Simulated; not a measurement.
Consider H5NSi···CH3O (doublet).

Input file:

```
crystal:
  periodic: [false, false, false]
  atoms:
    - {symbol: H, position_ang: [-0.132300, 0.147257, 1.126173]}
    - {symbol: Si, position_ang: [1.328628, 0.484438, 0.734323]}
    - {symbol: N, position_ang: [1.782043, -0.091039, -0.817190]}
    - {symbol: O, position_ang: [-1.547537, -0.527664, 1.061252]}
    - {symbol: C, position_ang: [-2.002342, -0.309841, -0.218380]}
    - {symbol: H, position_ang: [2.209323, -0.146976, 1.751295]}
    - {symbol: H, position_ang: [1.469505, 1.964959, 0.728861]}
    - {symbol: H, position_ang: [1.907668, -1.075564, -0.985812]}
    - {symbol: H, position_ang: [1.489089, 0.390704, -1.651225]}
    - {symbol: H, position_ang: [-2.958946, -0.849960, -0.295262]}
    - {symbol: H, position_ang: [-1.341953, -0.733690, -0.989645]}
    - {symbol: H, position_ang: [-2.203178, 0.747375, -0.444391]}
basis:
  gaussian: {orbitals: def2-TZVPP}
magnetization: {spin_polarized: true, initial_magnetization: 1}
hamiltonian: {xc: pbe0, dispersion: d4}
output: {orbitals: {seedname: orbitals}}
```

Launched as:

```sh
dft run in.yaml --threads 8 --pin off --events-out ev --progress --plain --max-ram 19148MiB
```

A transition-state structure; geometry: PBE0-D4/def2-TZVP.

Level of theory: UKS PBE0-D4/def2-TZVPP.

Predict the electron density, electron localisation function and spin density between the atoms.

Answer. O4···H1 (1.57 Å): the density falls to about 0.48 e/Å³ on the way; the ELF climbs to about 1 towards the hydrogen, as it does in any bond to H.
Si–N (1.72 Å): ρ is about 1.1 e/Å³ halfway; the ELF peaks at about 0.90 between the atoms, as expected for a polar covalent bond.
The unpaired spin (1 electron) lies mostly on O4 (about 0.6) and Si2 (about 0.1), in electrons by Hirshfeld's partition.

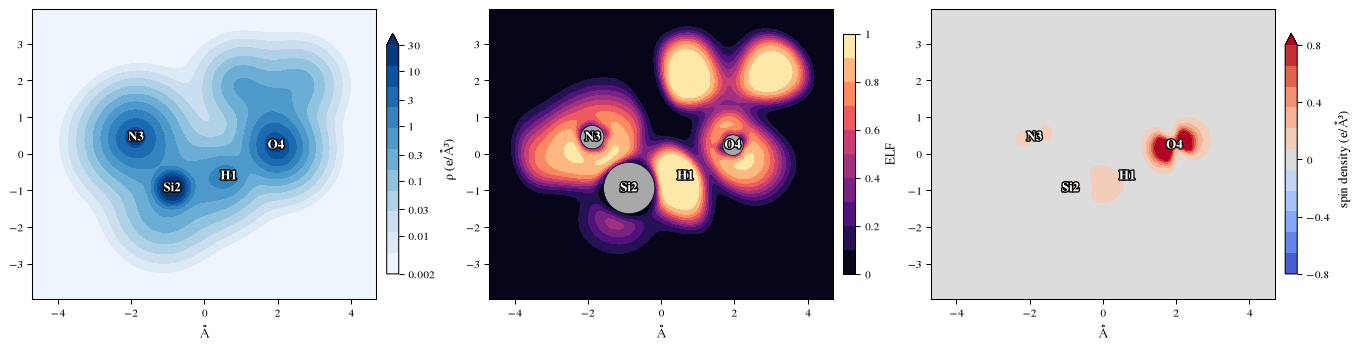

Computed electron density, electron localisation function and spin density on the plane of atoms H1, Si2 and N3, in this order. Grey discs cover the atomic cores in the ELF map. 

Timing: the PBE0-D4/def2-TZVPP run behind this (12 atoms in its input) needed 3.7 s of wall time on 8 threads of AMD EPYC 7B13. The host was shared, so the time is rough. The program was a development build.
